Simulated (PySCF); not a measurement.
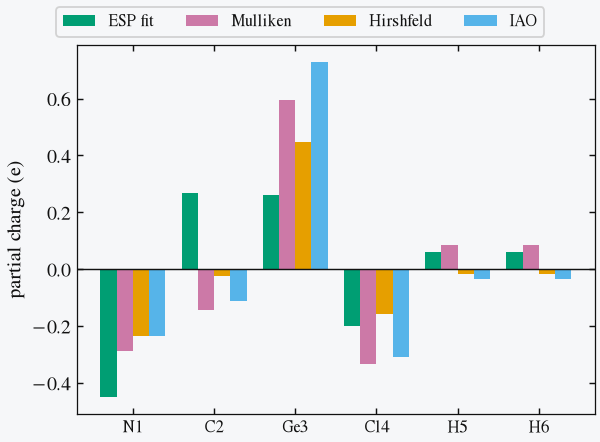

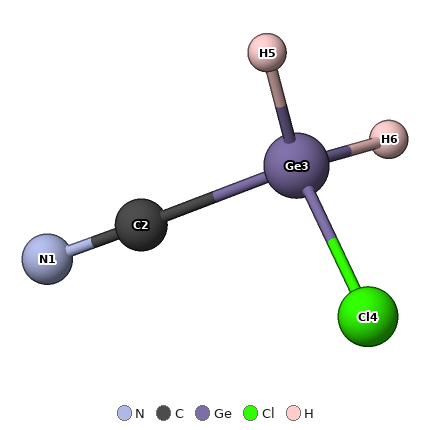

Atomic charges of CH₂ClGeN, SMILES N#[C][GeH2][Cl], singlet by 4 schemes, PBE0/pcSseg-1 (IEF-PCM acetone), PySCF 2.14.0, at a PBE0-D3(BJ)/def2-SVP geometry (no frequency check).

Question: Which scheme gives the smallest charges overall?

Answer: Hirshfeld: mean absolute charge Hirshfeld 0.15, ESP fit 0.22, IAO 0.24, Mulliken 0.25 e.

Question: On which atom do the schemes disagree most?

Answer: On Ge3: ESP fit 0.26, Mulliken 0.60, Hirshfeld 0.45, IAO 0.73 e.

Cost: the PBE0/pcSseg-1 NMR shielding run behind this (6 atoms in its input) took 9.2 s on one thread of Arm Neoverse V1, with a peak memory of 0.62 GiB. The host was shared with other jobs, which can slow a run.
